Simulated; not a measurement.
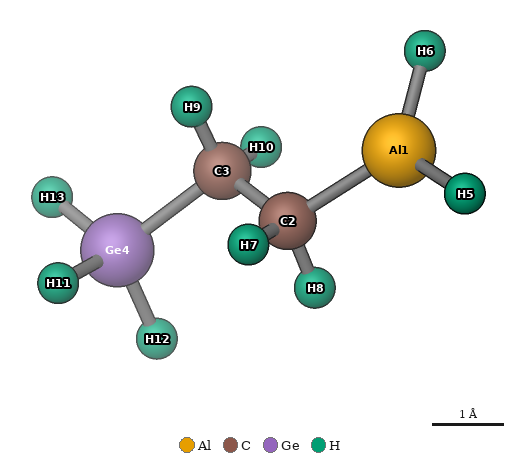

Starting structure of C2H9AlGe. The picture is a ball-and-stick view, seen at a tilt.

The start comes from PBE-D4/def2-SVP.

All numbers below come from an electronic-structure code, RKS PBE0-D4/def2-TZVP.

Input
```yaml
crystal:
  periodic: [false, false, false]
  atoms:
    - {symbol: Al, position_ang: [-1.199524, 2.213144, -0.648176]}
    - {symbol: C, position_ang: [-0.595000, 0.331535, -0.537291]}
    - {symbol: C, position_ang: [0.533184, 0.021082, 0.463018]}
    - {symbol: Ge, position_ang: [0.989518, -1.903156, 0.562741]}
    - {symbol: H, position_ang: [-2.268086, 2.644731, -1.766989]}
    - {symbol: H, position_ang: [-0.643910, 3.310534, 0.386995]}
    - {symbol: H, position_ang: [-0.320524, 0.000849, -1.566584]}
    - {symbol: H, position_ang: [-1.506460, -0.271942, -0.307457]}
    - {symbol: H, position_ang: [1.464083, 0.569453, 0.204920]}
    - {symbol: H, position_ang: [0.268079, 0.350954, 1.490204]}
    - {symbol: H, position_ang: [1.419243, -2.413155, -0.842791]}
    - {symbol: H, position_ang: [-0.263754, -2.710820, 1.007103]}
    - {symbol: H, position_ang: [2.143652, -2.178008, 1.569005]}
basis:
  gaussian: {orbitals: def2-TZVP}
hamiltonian: {xc: pbe0, dispersion: d4}
relax: {f_tol: 0.005, max_steps: 150}
```

**Where does the relaxation end?**

The atom that moves furthest after the best rigid fit is H6 (0.20 Å). By element the largest moves are H 0.20 Å, C 0.04 Å, Al 0.04 Å, Ge 0.03 Å. Among the contacts that change: Al1–C2 1.979 → 1.962 Å, C3–H10 1.111 → 1.094 Å, C3–Ge4 1.980 → 1.963 Å, C2–H7 1.115 → 1.099 Å. The energy falls by 0.79 kcal/mol in 12 accepted moves (13 points after the start). Largest force component: 0.51 eV/Å at the start, 0.0037 eV/Å at the end. The line search rejected the trial step at point 7 of the run, counted from 0. The forces were under the threshold at step 5 (counted from 0), but the run went on from there.

Final geometry:

```xyz
13

Al   -1.1720    2.1932   -0.6581
C    -0.6133    0.3171   -0.5206
C     0.5010    0.0198    0.4862
Ge    0.9899   -1.8808    0.5488
H    -2.3124    2.6130   -1.6851
H    -0.4867    3.3003    0.2565
H    -0.3255   -0.0164   -1.5278
H    -1.5097   -0.2774   -0.2930
H     1.4065    0.5883    0.2546
H     0.2120    0.3221    1.4971
H     1.4659   -2.3362   -0.8448
H    -0.2464   -2.7181    0.9316
H     2.1111   -2.1599    1.5693
```

The end point in the same view:

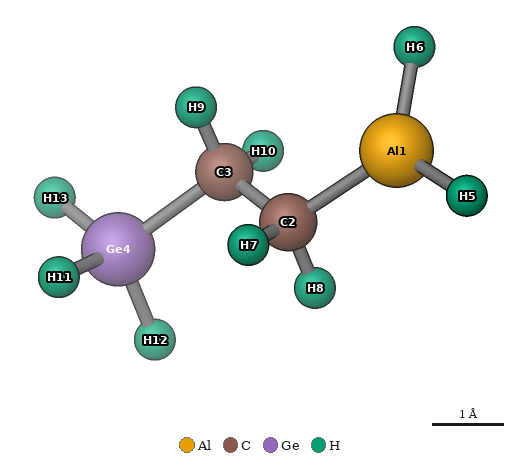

Run time: a run of the PBE0-D4/def2-TZVP relaxation behind this (13 atoms in its input) took 60 s (wall time) on 4 threads of Arm Neoverse V1. Launch command: `dft run in.yaml --threads 4 --pin off --events-out ev --progress --plain --max-ram 10444MiB`. The host was shared, and the program was a development build.
